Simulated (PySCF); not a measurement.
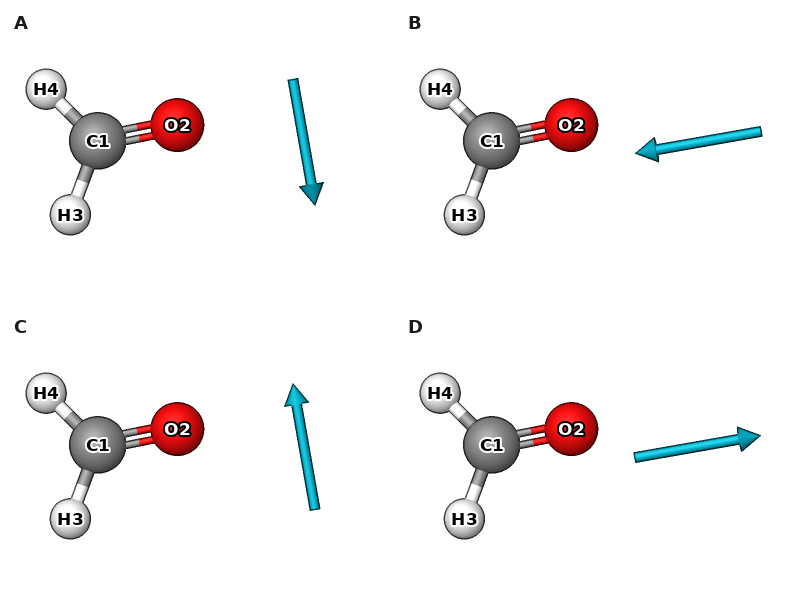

The same molecule four times, each with an arrow. Geometry: a frame of a GFN2-xTB molecular-dynamics simulation, not a minimum. Level of theory: PBE0/def2-SVPD, gas phase (PySCF 2.14.0).

### Which arrow points along the dipole moment, from the negative to the positive end?

B. The dipole moment is 2.31 D; it points from the side of O2 to the side of H3, H4 (the outermost atoms at the two ends).

Timing: the TDDFT PBE0/def2-SVPD run behind this (4 atoms in its input) took 0.7 s of wall time on one thread of Arm Neoverse V2, with a peak memory of 0.28 GiB. The host was shared, so the time is rough.
